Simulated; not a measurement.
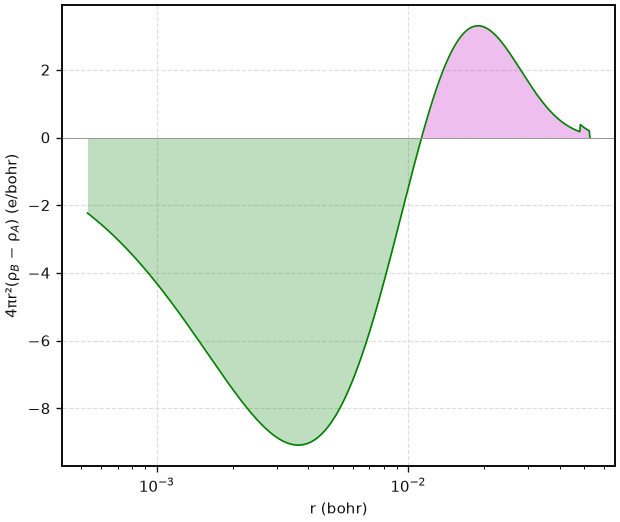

Two nuclei with the same 1 electrons, 1s1, were computed: Am⁹⁴⁺; Md¹⁰⁰⁺. Level of theory: Dirac Kohn-Sham, PBEsol, spin-unpolarised, spherical densities, finite nucleus. Computed with the in-house radial solver.

The plot shows the radial density of run B less that of run A; on the logarithmic r axis, areas aren't charges.

> Assign A and B and describe the change of the density.

A is Md¹⁰⁰⁺; B is Am⁹⁴⁺. B holds 0.060 electrons more than A where the difference is positive (most at r = 0.019 bohr) and 0.060 electrons fewer where it is negative (most at r = 0.0036 bohr), with no net change. The larger nuclear charge draws every shell in.

Time and hardware: two timed runs behind this needed 0.01 s of wall time each, on one thread (processor not recorded).
